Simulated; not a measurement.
## Single-point calculation of Ni

The run: single-point calculation of Ni (Fm-3m, 1 atom in the cell). Method and program: DFT PBE, scalar-relativistic, plane waves, PAW, spin-polarised.

Figures and captions count atoms from 1; the log counts them from 0 in places.

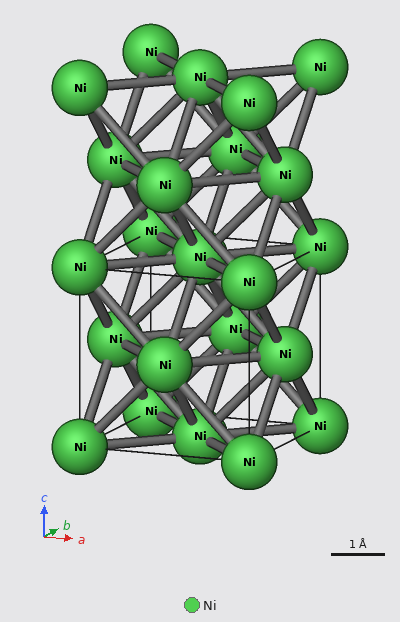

*The input geometry (ball-and-stick view of the cell 4 times as large as that of the calculation, set on its symmetry axes, repeated 1 × 1 × 2, seen slightly off an axis). An atom can appear more than once, as a periodic image.*

Near neighbours in the periodic cell (some may lie outside the picture): Ni has 12 Ni at 2.49 Å.

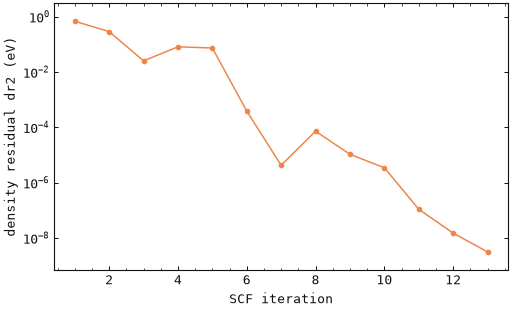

*Convergence of the self-consistent field: density residual dr2 against the SCF iteration.*

The residual falls unevenly and jumps up by a factor of two or more 2 times on the way down.

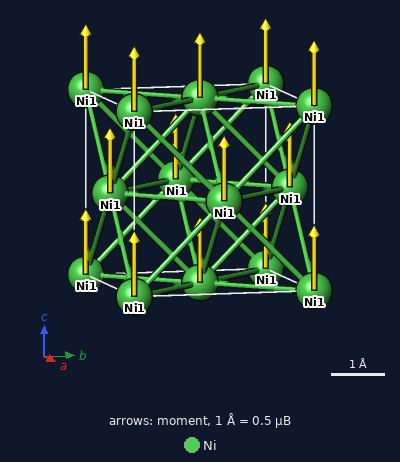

*Magnetic moments of the sites as yellow arrows (ball-and-stick view of the cell 4 times as large as that of the calculation, set on its symmetry axes, seen slightly off an axis; atoms are numbered from 1 in the order of the input); small moments hardly show. The run is collinear, so the axis drawn is arbitrary.*

Site moments: Ni1 (0.64 μB). They are counted near the atoms and needn't add up to the moment of the cell.

These pictures come from the run below.

## Input file
```yaml
crystal:
  lattice:
    - [0.0, 1.7600025826, 1.7600025826]
    - [1.7600025826, 0.0, 1.7600025826]
    - [1.7600025826, 1.7600025826, 0.0]
  atoms:
    - { symbol: Ni, position: [0.0, 0.0, 0.0], spin: 0.8 }
basis:
  ecutwfc: 420
  ecutrho_ratio: 4
kpoints:
  mp_grid: { grid: [16, 16, 16] }
hamiltonian:
  xc: pbe
scf:
  occupations: { method: gaussian, width: 0.05 }
output:
  forces: true
  stress: true
  eigenvalues: true
  populations: true
magnetization:
  spin_polarized: true
```

Command:
```bash
dft run input.yaml --threads 4 --pin off --max-ram 9216MiB --backend cpu --events-out ev --progress --plain --runs-dir out
```

## What the program printed
```
Engine: dft, aarch64-unknown-linux-gnu
Pseudopotentials: kind: paw
Pseudopotential: Ni, paw, valence charge 18, recommended cutoff 420 eV (normal), Ni.paw
Functional definition: PBE
  parameter kappa = 0.804
  parameter beta = 0.06672455060314922
  exchange = pbe_x(kappa = kappa, mu = beta*pi^2/3)
  correlation = pbe_c(beta = beta)
Crystal: 1 atoms, lattice volume = 10.904 Å³
Basis set: ecut = 420 eV, 181 PW (Γ), exchange–correlation on 36×36×36 points (8 copies of the dense FFT grid, shifted against one another)
Bands: 14, of which v1, the nominal top of the filled ones, is band 9 counted from 1 (8 counted from 0)
Symmetry: 48 space group operations
Space group: Fm-3m (ITA 225), of the structure as read, at distance tolerance 2.2e-5 Å
Magnetic group: BNS 225.116 (UNI 1618), of the structure as read, at distance tolerance 2.2e-5 Å
k-points: 145 of 4096
Non-local potential: Ni, projectors of the file, l = 0: 3, l = 1: 2, l = 2: 3, l = 3: 1
PAW form: soft (Blöchl's): semilocal exchange-correlation on the pseudo side does not see the compensation charge
PAW one-centre angular grid: Ni, 590 points (default); XC on 64 Gauss nodes
Initial density: superposition of atomic densities (chi_scale 0.1, normalization cell)
Starting moments: Σ|m| = 0.8 μB on 1 of 1 site
Initial wavefunctions: pseudopotential atomic-orbital guess
Functional: x = pbe(κ = 0.804, μ = 0.2195149727645171), c = pbe(β = 0.06672455060314922)
SCF iter   1: F=—  HF=-5839.018400 eV  |F-HF|=—  |Δ(HF+E_count)|=         —  Δρ=8.63e-2 (↑1.70e-2 ↓8.63e-2)  dr2=6.85e-1  dr2_m=1.27e-1  M=0.868 μB ∫|m|=0.928 μB  β_m=0.30  ethr=3.10e-3  ⟨swp⟩=5.7  Hψ=21321  notcnv=0
Mixer restart at iter 1: flushing history
preconditioner: auto → none  [metal: Δε(μ)=0.014 eV  Ē_g=15.906 eV  σ=0.050 eV  W_gap=0.16  n_scr=0 (ndim 8)  ℏωp=35.6 eV  f_vac=0.000  D(μ)=1.74/eV (n_scr^D=26)]
SCF iter   2: F=—  HF=-5838.872381 eV  |F-HF|=—  |Δ(HF+E_count)|=   1.46e-1  Δρ=5.29e-2 (↑5.29e-2 ↓2.48e-2)  dr2=2.90e-1  dr2_m=2.65e-2  M=0.802 μB ∫|m|=0.863 μB  β_m=0.26  ethr=3.10e-3  ⟨swp⟩=2.6  Hψ=8544  notcnv=0  defer=176
SCF iter   3: F=—  HF=-5839.072328 eV  |F-HF|=—  |Δ(HF+E_count)|=   2.00e-1  Δρ=2.55e-2 (↑2.55e-2 ↓1.12e-2)  dr2=2.53e-2  dr2_m=2.15e-2  M=0.803 μB ∫|m|=0.870 μB  β_m=0.60  ethr=1.61e-3  ⟨swp⟩=2.5  Hψ=6870  notcnv=0  defer=172
SCF iter   4: F=—  HF=-5839.644914 eV  |F-HF|=—  |Δ(HF+E_count)|=   5.73e-1  Δρ=3.60e-2 (↑6.67e-3 ↓3.60e-2)  dr2=8.15e-2  dr2_m=3.48e-2  M=0.647 μB ∫|m|=0.737 μB  β_m=0.62  ethr=1.40e-4  ⟨swp⟩=2.8  Hψ=8266  notcnv=0  defer=177
SCF iter   5: F=—  HF=-5839.628839 eV  |F-HF|=—  |Δ(HF+E_count)|=   1.61e-2  Δρ=2.68e-2 (↑9.36e-3 ↓2.68e-2)  dr2=7.40e-2  dr2_m=9.95e-3  M=0.638 μB ∫|m|=0.726 μB  β_m=0.29  ethr=1.40e-4  ⟨swp⟩=1.5  Hψ=5914  notcnv=0  defer=170
SCF iter   6: F=—  HF=-5839.624378 eV  |F-HF|=—  |Δ(HF+E_count)|=   4.46e-3  Δρ=5.27e-3 (↑5.26e-3 ↓5.27e-3)  dr2=3.86e-4  dr2_m=2.13e-3  M=0.649 μB ∫|m|=0.733 μB  β_m=0.61  ethr=1.40e-4  ⟨swp⟩=2.2  Hψ=6550  notcnv=0  defer=171
SCF iter   7: F=—  HF=-5839.722257 eV  |F-HF|=—  |Δ(HF+E_count)|=   9.79e-2  Δρ=9.54e-3 (↑9.30e-3 ↓9.54e-3)  dr2=4.26e-6  dr2_m=8.87e-3  M=0.600 μB ∫|m|=0.690 μB  β_m=0.61  ethr=2.14e-6  ⟨swp⟩=2.5  Hψ=9406  notcnv=0  defer=172
SCF iter   8: F=—  HF=-5839.721770 eV  |F-HF|=—  |Δ(HF+E_count)|=   4.87e-4  Δρ=4.74e-3 (↑4.74e-3 ↓3.74e-3)  dr2=7.27e-5  dr2_m=1.79e-3  M=0.601 μB ∫|m|=0.692 μB  β_m=0.43  ethr=2.37e-8  ⟨swp⟩=2.3  Hψ=7306  notcnv=0  defer=172
SCF iter   9: F=—  HF=-5839.721686 eV  |F-HF|=—  |Δ(HF+E_count)|=   8.47e-5  Δρ=2.49e-4 (↑1.53e-4 ↓2.49e-4)  dr2=1.06e-5  dr2_m=2.80e-7  M=0.602 μB ∫|m|=0.694 μB  β_m=0.68  ethr=2.37e-8  ⟨swp⟩=2.0  Hψ=6167  notcnv=0  defer=172
SCF iter  10: F=—  HF=-5839.721699 eV  |F-HF|=—  |Δ(HF+E_count)|=   1.32e-5  Δρ=1.76e-4 (↑5.60e-5 ↓1.76e-4)  dr2=3.47e-6  dr2_m=3.92e-7  M=0.602 μB ∫|m|=0.694 μB  β_m=0.84  ethr=2.37e-8  ⟨swp⟩=2.1  Hψ=5183  notcnv=0  defer=172
SCF iter  11: F=—  HF=-5839.721703 eV  |F-HF|=—  |Δ(HF+E_count)|=   4.28e-6  Δρ=3.15e-5 (↑1.00e-5 ↓3.15e-5)  dr2=1.10e-7  dr2_m=1.18e-8  M=0.602 μB ∫|m|=0.694 μB  β_m=0.92  ethr=1.93e-8  ⟨swp⟩=2.1  Hψ=5300  notcnv=0  defer=172
SCF iter  12: F=—  HF=-5839.721703 eV  |F-HF|=—  |Δ(HF+E_count)|=   3.88e-8  Δρ=1.08e-5 (↑4.35e-6 ↓1.08e-5)  dr2=1.50e-8  dr2_m=1.07e-9  M=0.602 μB ∫|m|=0.694 μB  β_m=0.96  ethr=6.11e-10  ⟨swp⟩=2.0  Hψ=5628  notcnv=0  defer=172
SCF iter  13: F=-5839.721703 eV  HF=-5839.721703 eV  |F-HF|=2.31e-9  |Δ(HF+E_count)|=   2.58e-9  Δρ=4.50e-6 (↑2.34e-6 ↓4.50e-6)  dr2=3.14e-9  dr2_m=1.23e-10  M=0.602 μB ∫|m|=0.694 μB  ethr=8.33e-11  ⟨swp⟩=4.6  Hψ=14680  notcnv=0
SCF 1 converged in 13 iterations: F = -5839.721703 eV  dr2 = 3.14e-9
  greatest PAW one-centre occupation: 1.001 electrons in one spin orbital (limit 2), on the Ni atom at site 0 (counted from 0), in its partial waves of l = 1
SCF converged after 13 iterations
Magnetization: 0.6017 μB (9.3008 up, 8.6992 down)
Absolute magnetization: 0.6945 μB (∫|ρ↑−ρ↓|, with the PAW one-centre terms)
Spin contamination: 0.0067 ħ² per cell (⟨S²⟩ above its minimum at these occupations)
Per-site moments (μB) at R_I (Å): [(0.6405994782500513, 1.026720552876395)]
Free energy (F): -5839.721703 eV
Harris-Foulkes:  -5839.721703 eV  (|F-HF|=2.31e-9)
Internal energy: -5839.719609 eV  (E = F + TS)
E sigma→0 (E₀):  -5839.720656 eV
Entropy (-TS):   -0.002094 eV (-2.094 meV/atom)
Fermi energy:    18.151970 eV
--- Per-component energies (eV) ---
  E_band       = -285.005283
  E_kinetic    = 282.104585
  E_local      = -3440.800662  (includes V_loc(G=0)·N_el)
  E_nonlocal   = 635.606887
  E_hartree    = 1436.284631
  E_xc         = -84.777489
  E_vxc        = -109.318937  (∫ρ·V_xc dr)
  E_paw        = -1629.704278  (= ΣΔE_a)
  E_vpaw       = -525.171296  (= ΣTr[D̂ρ^β])
  E_aug_tail   = 0.000591  (compensation charges beyond the density's cutoff)
  E_ewald      = -3038.433873
  E_smearing   = -0.002094  (= −TS)
  E_closure    = 0.000000  (closes the sum)
  Σ components = -5839.721703   (vs F -5839.721703, Δ=0.00e0)
--- Forces (eV/Å), atoms counted from 1 ---
  atom   1  Ni    -0.00000000     0.00000000    -0.00000000
  max |Σ_I F_I| component: 6.57e-32 eV/Å
--- Stress (GPa, compression-positive) ---
       -0.548494      -0.000000       0.000000
        0.000000      -0.548494       0.000000
        0.000000       0.000000      -0.548494
  P = ⅓ Tr σ = -0.5485 GPa (-5.485 kbar)
--- Band table (eV; the first three rows and the last of 290) ---
  k-point 0 ↑: bands = ["-85.5122", "-45.7709", "-45.7709", "-45.7709", "9.0258", "15.6956", "15.6956", "15.6956", "16.8888", "16.8888", "41.6057", "45.5628", "45.5628", "45.5628"]
  k-point 1 ↑: bands = ["-85.5109", "-45.7793", "-45.7721", "-45.7721", "9.1785", "15.6558", "15.7299", "15.7299", "16.8742", "16.8742", "41.0896", "43.7362", "45.1557", "45.1557"]
  k-point 2 ↑: bands = ["-85.5073", "-45.8030", "-45.7756", "-45.7756", "9.6282", "15.5512", "15.8166", "15.8166", "16.8460", "16.8460", "38.7382", "42.6579", "44.4500", "44.4500"]
  k-point 144 ↓: bands = ["-84.6590", "-45.1290", "-45.1290", "-45.0663", "14.7115", "15.6355", "15.6355", "17.3551", "18.5262", "25.9611", "25.9611", "28.1840", "29.2313", "48.2145"]
--- Löwdin populations: 1 site ---
  site symbol       q [e]    m [muB]
     0     Ni     17.7785     0.6314
  spilling = 0.012305 (of n_electrons = 18.000000)
```

## File populations.tsv
```
# site	symbol	l	j	q_up	q_dn
# orbitals = lowdin
# n_electrons = 18.000000
# spilling = 0.012305
0	Ni	0_3S	-	0.998009	0.998080
0	Ni	0_4S	-	0.467945	0.483410
0	Ni	1_3P	-	2.999061	2.999054
0	Ni	2_3D	-	4.739932	4.093021
```

## Results in brief

- outcome: converged
- space group (tolerance 0.01 Å): Fm-3m (225)
- electrons treated: 18
- free energy: −5839.7217 eV
- Fermi energy: 18.152 eV
- gap on the k-point mesh: none (metallic)
- net moment of the cell: 0.60 μB
- integrated absolute moment: 0.69 μB
- pressure: −0.55 GPa
- largest force (length of the vector): under 0.001 eV/Å
- hardware: 4 threads of Arm Neoverse V1, 24 GiB of memory available, shared host
- wall time: 2.4 s (CPU time 7 s)
- peak memory: 0.31 GiB
